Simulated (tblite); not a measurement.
**Geometry relaxation of C6H12O2**

The run: geometry relaxation of C6H12O2. Method and program: GFN2-xTB geometry optimisation, gas phase (tblite 0.8.0).

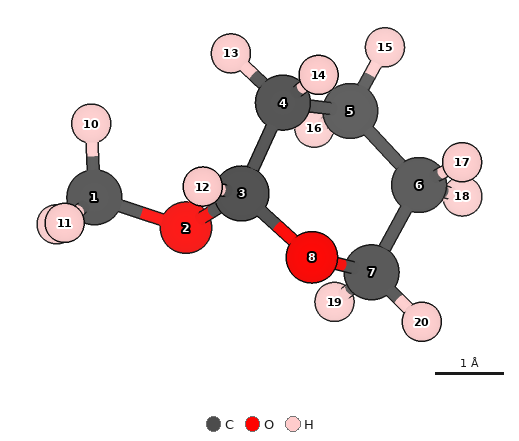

**Figure 1.** The structure as given in the input (ball-and-stick view, seen at a tilt; atoms are numbered from 1 in the order of the input). Bond lengths as drawn: C–C 1.52 to 1.53 Å, C–H 1.09 to 1.10 Å and C–O 1.43 to 1.44 Å.

### The input
```
{"job": {"xc": "GFN2-xTB", "basis": "xTB", "kind": "relax"}, "charge": 0, "multiplicity": 1}
C      2.633900    -0.025300    -0.683000
O      1.312200     0.517800    -0.562800
C      0.771300     0.307100     0.749200
C      0.024500    -1.021600     0.822400
C     -1.226300    -1.027200    -0.037200
C     -2.087200     0.196000     0.258900
C     -1.246600     1.471900     0.205200
O     -0.117000     1.387100     1.087400
H      2.971800     0.147600    -1.705100
H      2.625500    -1.100800    -0.489300
H      3.311700     0.480800    -0.000200
H      1.556900     0.330400     1.498500
H      0.669100    -1.856400     0.540200
H     -0.276600    -1.202800     1.867400
H     -1.806300    -1.932600     0.123800
H     -0.938600    -1.014400    -1.090200
H     -2.501000     0.088700     1.272100
H     -2.921400     0.255200    -0.440400
H     -0.912400     1.687600    -0.806000
H     -1.848700     2.321600     0.541400
```

The first line tells a small driver script what to run in tblite; the rest is the geometry in Å.

Machine: 1 CPU thread, shared host.

Launched with:
```bash
OMP_NUM_THREADS=1 python <driver script> task.json out
```

### What the program printed
```
step      E/eV     max force
  0    -737.47129    1.545
  1    -737.53417    0.509
  2    -737.54767    0.298
  3    -737.56243    0.329
  4    -737.57074    0.225
  5    -737.57529    0.148
  6    -737.57859    0.171
  7    -737.58095    0.131
  8    -737.58212    0.072
  9    -737.58288    0.074
 10    -737.58375    0.121
 11    -737.58485    0.124
 12    -737.58599    0.083
 13    -737.58698    0.077
 14    -737.58790    0.095
 15    -737.58884    0.109
 16    -737.58980    0.081
 17    -737.59067    0.068
 18    -737.59139    0.066
 19    -737.59190    0.079
 20    -737.59225    0.049
 21    -737.59250    0.039
 22    -737.59250    0.039
 23    -737.59262    0.033
 24    -737.59285    0.023
 25    -737.59291    0.022
 26    -737.59310    0.023
 27    -737.59317    0.018
 28    -737.59323    0.016
 29    -737.59327    0.017
 30    -737.59333    0.021
 31    -737.59337    0.018
 32    -737.59341    0.012
 33    -737.59344    0.011
 34    -737.59346    0.010
 35    -737.59348    0.010
 36    -737.59351    0.012
 37    -737.59353    0.013
 38    -737.59355    0.012
 39    -737.59358    0.011
 40    -737.59360    0.009
 41    -737.59361    0.012
 42    -737.59364    0.012
 43    -737.59367    0.014
 44    -737.59370    0.013
 45    -737.59372    0.010
 46    -737.59373    0.009
 47    -737.59375    0.010
 48    -737.59378    0.011
 49    -737.59380    0.010
 50    -737.59381    0.008
 51    -737.59382    0.006
 52    -737.59383    0.007
 53    -737.59384    0.006
 54    -737.59384    0.005
 55    -737.59384    0.005
 56    -737.59385    0.006
 57    -737.59385    0.006
 58    -737.59386    0.008
 59    -737.59388    0.010
 60    -737.59389    0.010
 61    -737.59390    0.010
 62    -737.59392    0.007
 63    -737.59393    0.008
 64    -737.59394    0.007
 65    -737.59394    0.005
 66    -737.59395    0.006
 67    -737.59396    0.005
 68    -737.59396    0.004
 69    -737.59396    0.003
```

### Trajectory as extended XYZ (Å, eV, eV/Å), 12 frames, from step=0 to step=69
```
20
Properties=species:S:1:pos:R:3:forces:R:3 step=0 energy=-737.47129
C     2.6339   -0.0253   -0.6830   -0.7700   0.2990  -0.1970
O     1.3122    0.5178   -0.5628    0.6550  -0.3770   0.6170
C     0.7713    0.3071    0.7492   -1.1210   0.8300  -0.6650
C     0.0245   -1.0216    0.8224   -0.2750  -0.5910   0.6630
C    -1.2263   -1.0272   -0.0372   -0.0670   0.2100  -0.5660
C    -2.0872    0.1960    0.2589   -0.0650  -0.0760   0.4000
C    -1.2466    1.4719    0.2052    0.0870  -0.1460   0.4330
O    -0.1170    1.3871    1.0874    0.4370  -0.6860  -0.6880
H     2.9718    0.1476   -1.7051   -0.2010   0.0530   0.0330
H     2.6255   -1.1008   -0.4893    0.0640  -0.0040   0.0460
H     3.3117    0.4808   -0.0002    0.1360   0.0170   0.1860
H     1.5569    0.3304    1.4985    0.2650   0.1820   0.1960
H     0.6691   -1.8564    0.5402    0.1330   0.1200  -0.0820
H    -0.2766   -1.2028    1.8674    0.1510   0.2060  -0.1590
H    -1.8063   -1.9326    0.1238   -0.0110  -0.1530   0.1160
H    -0.9386   -1.0144   -1.0902    0.0770   0.0770  -0.0700
H    -2.5010    0.0887    1.2721    0.0670   0.0940  -0.1530
H    -2.9214    0.2552   -0.4404    0.0430   0.0740  -0.0360
H    -0.9124    1.6876   -0.8060    0.1930  -0.1210  -0.2550
H    -1.8487    2.3216    0.5414    0.2040  -0.0080   0.1820
20
Properties=species:S:1:pos:R:3:forces:R:3 step=6 energy=-737.57859
C     2.6156   -0.0176   -0.6736   -0.0440  -0.0060  -0.0100
O     1.3187    0.5060   -0.5431    0.0170  -0.0990  -0.0280
C     0.7428    0.3051    0.7360   -0.0160   0.1700   0.0040
C     0.0076   -1.0405    0.8334    0.0290   0.0350   0.0180
C    -1.2332   -1.0322   -0.0561    0.0140   0.0140   0.0410
C    -2.0890    0.1900    0.2690    0.0000   0.0080   0.0100
C    -1.2403    1.4582    0.2020    0.0520  -0.0090   0.0300
O    -0.0972    1.3757    1.0414    0.0040  -0.0520   0.0420
H     2.9257    0.1647   -1.6998   -0.0300   0.0540  -0.0280
H     2.6352   -1.0964   -0.4850    0.0140  -0.0310   0.0040
H     3.3169    0.4719    0.0123   -0.0150   0.0210   0.0170
H     1.5391    0.3574    1.4944    0.0290  -0.0330   0.0760
H     0.6856   -1.8416    0.5358   -0.0150  -0.0140   0.0380
H    -0.2728   -1.1856    1.8797   -0.0170  -0.0170  -0.0590
H    -1.8077   -1.9445    0.1184    0.0050  -0.0130  -0.1050
H    -0.9259   -0.9989   -1.1049   -0.0130   0.0120   0.0670
H    -2.5004    0.0935    1.2773    0.0280  -0.0170  -0.0260
H    -2.9154    0.2714   -0.4376   -0.0270   0.0160   0.0150
H    -0.9069    1.6571   -0.8218   -0.0600  -0.0540  -0.0800
H    -1.8036    2.3170    0.5744    0.0470   0.0150  -0.0260
20
Properties=species:S:1:pos:R:3:forces:R:3 step=12 energy=-737.58599
C     2.6103   -0.0206   -0.6763    0.0410   0.0080   0.0020
O     1.3126    0.4884   -0.5388   -0.0420   0.0140  -0.0500
C     0.7451    0.3079    0.7457    0.0080  -0.0650  -0.0230
C     0.0061   -1.0373    0.8392    0.0010  -0.0200   0.0340
C    -1.2317   -1.0271   -0.0551    0.0380  -0.0210  -0.0250
C    -2.0893    0.1919    0.2745    0.0000  -0.0330   0.0110
C    -1.2348    1.4546    0.1997   -0.0130   0.0110  -0.0250
O    -0.0927    1.3771    1.0384   -0.0090   0.0620   0.0440
H     2.9113    0.1816   -1.7030   -0.0090  -0.0140   0.0180
H     2.6460   -1.1009   -0.4901    0.0100   0.0050  -0.0430
H     3.3040    0.4754    0.0128    0.0280   0.0110   0.0080
H     1.5431    0.3558    1.5077   -0.0380  -0.0060  -0.0220
H     0.6854   -1.8395    0.5480   -0.0110  -0.0130   0.0040
H    -0.2812   -1.1876    1.8797   -0.0410  -0.0110   0.0540
H    -1.8017   -1.9477    0.0874   -0.0070   0.0100   0.0150
H    -0.9188   -0.9851   -1.0992    0.0390   0.0650  -0.0340
H    -2.4949    0.0893    1.2817   -0.0080   0.0020   0.0570
H    -2.9188    0.2780   -0.4277   -0.0220  -0.0010   0.0080
H    -0.9213    1.6306   -0.8359    0.0460  -0.0050  -0.0050
H    -1.7838    2.3256    0.5637   -0.0100   0.0010  -0.0270
20
Properties=species:S:1:pos:R:3:forces:R:3 step=18 energy=-737.59139
C     2.6091   -0.0173   -0.6795    0.0050  -0.0070  -0.0170
O     1.3007    0.4672   -0.5409   -0.0010   0.0170   0.0280
C     0.7396    0.3019    0.7505    0.0130  -0.0640   0.0090
C    -0.0020   -1.0420    0.8553   -0.0210  -0.0010  -0.0270
C    -1.2245   -1.0212   -0.0594   -0.0290   0.0100   0.0090
C    -2.0887    0.1899    0.2868   -0.0010   0.0120  -0.0130
C    -1.2322    1.4516    0.1942   -0.0110  -0.0040  -0.0190
O    -0.0920    1.3804    1.0376   -0.0060  -0.0130  -0.0140
H     2.9036    0.1950   -1.7055    0.0070   0.0320  -0.0020
H     2.6619   -1.1003   -0.5137    0.0070   0.0080   0.0250
H     3.2978    0.4836    0.0126   -0.0230  -0.0180  -0.0160
H     1.5377    0.3490    1.5095    0.0140   0.0240  -0.0090
H     0.6782   -1.8463    0.5694   -0.0160   0.0040   0.0270
H    -0.3065   -1.1934    1.8933    0.0100   0.0340  -0.0320
H    -1.7944   -1.9451    0.0571    0.0000  -0.0010  -0.0280
H    -0.8930   -0.9430   -1.0980   -0.0010  -0.0060   0.0440
H    -2.4842    0.0853    1.2999    0.0390   0.0140  -0.0070
H    -2.9271    0.2775   -0.4056   -0.0070  -0.0190   0.0120
H    -0.9119    1.6027   -0.8443    0.0300   0.0000   0.0210
H    -1.7772    2.3352    0.5329   -0.0070  -0.0220   0.0080
20
Properties=species:S:1:pos:R:3:forces:R:3 step=25 energy=-737.59291
C     2.6083   -0.0166   -0.6820   -0.0010   0.0060   0.0000
O     1.2985    0.4639   -0.5404    0.0030  -0.0010   0.0120
C     0.7395    0.2976    0.7513   -0.0040  -0.0070   0.0020
C    -0.0056   -1.0436    0.8577   -0.0080   0.0020  -0.0090
C    -1.2253   -1.0203   -0.0602   -0.0090   0.0050   0.0020
C    -2.0892    0.1897    0.2879    0.0080   0.0060  -0.0050
C    -1.2308    1.4495    0.1910   -0.0020  -0.0050  -0.0030
O    -0.0926    1.3772    1.0377   -0.0060  -0.0120  -0.0090
H     2.9022    0.2039   -1.7065    0.0030   0.0060  -0.0010
H     2.6665   -1.0993   -0.5163   -0.0030   0.0090  -0.0020
H     3.2946    0.4840    0.0115   -0.0030   0.0010   0.0020
H     1.5386    0.3495    1.5092    0.0040  -0.0020  -0.0080
H     0.6730   -1.8510    0.5783   -0.0120  -0.0060   0.0170
H    -0.3130   -1.1876    1.8952    0.0010   0.0180  -0.0120
H    -1.7950   -1.9455    0.0450    0.0020   0.0010  -0.0090
H    -0.8870   -0.9342   -1.0952   -0.0050  -0.0120   0.0090
H    -2.4747    0.0884    1.3052    0.0170   0.0060  -0.0130
H    -2.9329    0.2741   -0.3986    0.0050  -0.0070   0.0170
H    -0.9039    1.5972   -0.8456    0.0050   0.0040   0.0100
H    -1.7764    2.3336    0.5273    0.0040  -0.0090   0.0010
20
Properties=species:S:1:pos:R:3:forces:R:3 step=31 energy=-737.59337
C     2.6087   -0.0137   -0.6820   -0.0010  -0.0010  -0.0050
O     1.2985    0.4654   -0.5410    0.0010   0.0000   0.0000
C     0.7397    0.2954    0.7495    0.0000   0.0030   0.0000
C    -0.0076   -1.0441    0.8566    0.0000  -0.0030   0.0080
C    -1.2264   -1.0218   -0.0616   -0.0010  -0.0010  -0.0070
C    -2.0872    0.1895    0.2863   -0.0030   0.0010   0.0040
C    -1.2290    1.4488    0.1895   -0.0040  -0.0020   0.0010
O    -0.0928    1.3740    1.0387    0.0010   0.0040  -0.0090
H     2.9031    0.2080   -1.7060    0.0070   0.0080  -0.0020
H     2.6656   -1.0965   -0.5179    0.0060   0.0000  -0.0010
H     3.2944    0.4857    0.0132   -0.0070   0.0010  -0.0030
H     1.5394    0.3469    1.5066    0.0020  -0.0080   0.0000
H     0.6676   -1.8567    0.5859    0.0050  -0.0050   0.0010
H    -0.3165   -1.1783    1.8942   -0.0140  -0.0010   0.0120
H    -1.7969   -1.9464    0.0427   -0.0040  -0.0030   0.0080
H    -0.8883   -0.9390   -1.0963    0.0050   0.0030  -0.0120
H    -2.4667    0.0909    1.3055    0.0000  -0.0060   0.0060
H    -2.9352    0.2719   -0.3945    0.0020   0.0060  -0.0020
H    -0.8997    1.5998   -0.8456    0.0000  -0.0010   0.0060
H    -1.7757    2.3308    0.5285    0.0030   0.0040  -0.0050
20
Properties=species:S:1:pos:R:3:forces:R:3 step=37 energy=-737.59353
C     2.6090   -0.0121   -0.6834    0.0020   0.0010   0.0030
O     1.2979    0.4643   -0.5418   -0.0040  -0.0100  -0.0070
C     0.7394    0.2939    0.7489    0.0040   0.0040  -0.0020
C    -0.0095   -1.0448    0.8576    0.0030   0.0040   0.0020
C    -1.2266   -1.0226   -0.0629    0.0000   0.0000   0.0020
C    -2.0864    0.1891    0.2866   -0.0010   0.0030   0.0000
C    -1.2285    1.4484    0.1894    0.0080   0.0030   0.0010
O    -0.0915    1.3740    1.0374    0.0020  -0.0010   0.0100
H     2.9057    0.2127   -1.7063   -0.0050   0.0030   0.0030
H     2.6676   -1.0949   -0.5203    0.0060  -0.0010  -0.0070
H     3.2924    0.4873    0.0136    0.0020   0.0040   0.0040
H     1.5399    0.3431    1.5054    0.0000   0.0020   0.0030
H     0.6659   -1.8589    0.5914   -0.0020   0.0000   0.0010
H    -0.3229   -1.1752    1.8948    0.0000  -0.0010   0.0010
H    -1.7980   -1.9465    0.0440   -0.0030  -0.0020  -0.0060
H    -0.8879   -0.9403   -1.0978   -0.0010  -0.0010   0.0020
H    -2.4636    0.0887    1.3066   -0.0050   0.0010   0.0010
H    -2.9351    0.2735   -0.3929   -0.0040   0.0000  -0.0030
H    -0.8985    1.5995   -0.8451   -0.0030  -0.0050  -0.0090
H    -1.7744    2.3315    0.5271    0.0010  -0.0020   0.0020
20
Properties=species:S:1:pos:R:3:forces:R:3 step=43 energy=-737.59367
C     2.6101   -0.0104   -0.6842    0.0000   0.0000  -0.0040
O     1.2960    0.4576   -0.5435    0.0010   0.0020   0.0070
C     0.7399    0.2921    0.7488   -0.0060  -0.0130   0.0010
C    -0.0117   -1.0451    0.8600   -0.0060  -0.0050  -0.0020
C    -1.2276   -1.0228   -0.0630    0.0020  -0.0030   0.0050
C    -2.0863    0.1898    0.2872    0.0010  -0.0080  -0.0020
C    -1.2264    1.4479    0.1893   -0.0050  -0.0030  -0.0010
O    -0.0892    1.3737    1.0371    0.0020  -0.0040  -0.0080
H     2.9059    0.2201   -1.7059    0.0030   0.0060  -0.0040
H     2.6749   -1.0937   -0.5268    0.0060   0.0010   0.0030
H     3.2898    0.4906    0.0155   -0.0030  -0.0020  -0.0010
H     1.5414    0.3407    1.5045   -0.0030   0.0020  -0.0050
H     0.6634   -1.8607    0.5973   -0.0070   0.0020   0.0020
H    -0.3286   -1.1725    1.8967    0.0070   0.0000  -0.0040
H    -1.8000   -1.9466    0.0421    0.0020   0.0050   0.0020
H    -0.8880   -0.9416   -1.0979    0.0000   0.0060   0.0110
H    -2.4636    0.0883    1.3072   -0.0010   0.0070  -0.0030
H    -2.9353    0.2758   -0.3920    0.0010  -0.0010   0.0000
H    -0.8985    1.5960   -0.8466    0.0050   0.0030   0.0040
H    -1.7714    2.3315    0.5265   -0.0010   0.0040  -0.0010
20
Properties=species:S:1:pos:R:3:forces:R:3 step=50 energy=-737.59381
C     2.6120   -0.0079   -0.6864    0.0010   0.0030   0.0030
O     1.2940    0.4494   -0.5455   -0.0010  -0.0020   0.0020
C     0.7396    0.2873    0.7478   -0.0010   0.0000   0.0030
C    -0.0149   -1.0475    0.8632    0.0000  -0.0020   0.0010
C    -1.2295   -1.0234   -0.0607    0.0000   0.0020   0.0000
C    -2.0871    0.1904    0.2874    0.0000   0.0020   0.0010
C    -1.2249    1.4470    0.1882   -0.0030   0.0000  -0.0020
O    -0.0874    1.3711    1.0352   -0.0020   0.0020  -0.0020
H     2.9075    0.2318   -1.7062    0.0030  -0.0050   0.0020
H     2.6861   -1.0915   -0.5336   -0.0040   0.0030  -0.0060
H     3.2863    0.4941    0.0175    0.0020   0.0070   0.0010
H     1.5415    0.3377    1.5024    0.0050  -0.0050  -0.0010
H     0.6580   -1.8655    0.6032    0.0000  -0.0040  -0.0030
H    -0.3317   -1.1706    1.9002    0.0010  -0.0020   0.0020
H    -1.8029   -1.9467    0.0417    0.0000   0.0030   0.0020
H    -0.8868   -0.9395   -1.0941   -0.0020  -0.0050  -0.0020
H    -2.4652    0.0919    1.3073   -0.0020   0.0020  -0.0010
H    -2.9355    0.2766   -0.3925    0.0020  -0.0010   0.0000
H    -0.8964    1.5940   -0.8477   -0.0010   0.0010   0.0010
H    -1.7680    2.3321    0.5249    0.0010   0.0000  -0.0010
20
Properties=species:S:1:pos:R:3:forces:R:3 step=56 energy=-737.59385
C     2.6126   -0.0064   -0.6865    0.0010   0.0000   0.0000
O     1.2934    0.4473   -0.5458    0.0010   0.0010  -0.0030
C     0.7396    0.2857    0.7479    0.0010   0.0040  -0.0020
C    -0.0156   -1.0486    0.8642    0.0010   0.0000  -0.0010
C    -1.2300   -1.0234   -0.0597   -0.0040   0.0000   0.0000
C    -2.0873    0.1909    0.2874    0.0000   0.0040   0.0000
C    -1.2246    1.4470    0.1877    0.0010   0.0000   0.0000
O    -0.0868    1.3703    1.0346   -0.0010   0.0000   0.0010
H     2.9089    0.2343   -1.7059   -0.0020   0.0020   0.0000
H     2.6883   -1.0901   -0.5361    0.0020   0.0010   0.0040
H     3.2856    0.4968    0.0180   -0.0010   0.0000   0.0000
H     1.5424    0.3354    1.5016   -0.0010   0.0000   0.0010
H     0.6561   -1.8675    0.6038    0.0030  -0.0010  -0.0020
H    -0.3318   -1.1713    1.9015    0.0000  -0.0010   0.0000
H    -1.8042   -1.9460    0.0428   -0.0040  -0.0030   0.0030
H    -0.8870   -0.9405   -1.0931   -0.0010  -0.0030  -0.0010
H    -2.4663    0.0937    1.3071    0.0000   0.0000  -0.0010
H    -2.9352    0.2764   -0.3931    0.0010   0.0010  -0.0010
H    -0.8961    1.5940   -0.8482    0.0010  -0.0010   0.0010
H    -1.7672    2.3327    0.5241    0.0030  -0.0020   0.0010
20
Properties=species:S:1:pos:R:3:forces:R:3 step=62 energy=-737.59392
C     2.6142   -0.0026   -0.6866   -0.0010   0.0010   0.0000
O     1.2927    0.4444   -0.5473   -0.0030  -0.0050   0.0030
C     0.7396    0.2831    0.7467   -0.0010  -0.0070   0.0020
C    -0.0170   -1.0507    0.8641    0.0010   0.0000  -0.0010
C    -1.2335   -1.0251   -0.0574    0.0050  -0.0020   0.0010
C    -2.0874    0.1925    0.2868    0.0000  -0.0050   0.0000
C    -1.2223    1.4467    0.1869    0.0010   0.0000   0.0010
O    -0.0851    1.3687    1.0341    0.0020  -0.0040   0.0020
H     2.9102    0.2410   -1.7053    0.0030  -0.0010   0.0010
H     2.6949   -1.0861   -0.5368    0.0030   0.0010   0.0010
H     3.2832    0.5031    0.0199    0.0030   0.0010  -0.0030
H     1.5431    0.3310    1.5000   -0.0030   0.0030  -0.0010
H     0.6539   -1.8702    0.6022   -0.0020   0.0040  -0.0020
H    -0.3311   -1.1741    1.9021    0.0020   0.0040  -0.0030
H    -1.8107   -1.9456    0.0496    0.0040   0.0020   0.0020
H    -0.8913   -0.9477   -1.0915   -0.0070   0.0010  -0.0010
H    -2.4684    0.0975    1.3058   -0.0010  -0.0010   0.0020
H    -2.9335    0.2787   -0.3957   -0.0030   0.0040   0.0000
H    -0.8941    1.5925   -0.8491    0.0060   0.0020  -0.0010
H    -1.7626    2.3333    0.5237   -0.0050   0.0030  -0.0030
20
Properties=species:S:1:pos:R:3:forces:R:3 step=69 energy=-737.59396
C     2.6157    0.0001   -0.6864    0.0010   0.0010  -0.0010
O     1.2919    0.4408   -0.5482    0.0000   0.0000   0.0010
C     0.7396    0.2804    0.7461   -0.0010   0.0020   0.0020
C    -0.0181   -1.0524    0.8637    0.0000   0.0010  -0.0010
C    -1.2360   -1.0263   -0.0560    0.0010  -0.0010   0.0010
C    -2.0877    0.1935    0.2864   -0.0010  -0.0030   0.0000
C    -1.2205    1.4465    0.1865   -0.0020  -0.0020  -0.0010
O    -0.0842    1.3666    1.0347   -0.0010   0.0030   0.0000
H     2.9117    0.2455   -1.7047    0.0010  -0.0020  -0.0020
H     2.7012   -1.0831   -0.5371    0.0020   0.0000   0.0020
H     3.2821    0.5086    0.0203    0.0010   0.0010   0.0000
H     1.5431    0.3283    1.4991    0.0010  -0.0020   0.0000
H     0.6521   -1.8718    0.6004   -0.0020  -0.0010   0.0000
H    -0.3307   -1.1750    1.9022   -0.0010  -0.0010  -0.0030
H    -1.8141   -1.9456    0.0552   -0.0010   0.0010  -0.0020
H    -0.8968   -0.9522   -1.0913   -0.0010   0.0010   0.0020
H    -2.4699    0.0998    1.3052    0.0010   0.0010   0.0020
H    -2.9333    0.2813   -0.3967   -0.0020   0.0000   0.0010
H    -0.8905    1.5917   -0.8491    0.0010  -0.0020   0.0000
H    -1.7607    2.3339    0.5219    0.0010   0.0000   0.0000
```

### Summary

- outcome: converged
- total energy: −737.5940 eV
- peak memory: 0.18 GiB

Time and hardware: the GFN2-xTB geometry optimisation behind this (20 atoms in its input) needed 0.4 s of wall time on one thread of Arm Neoverse V1. The machine was shared, so the time is rough.
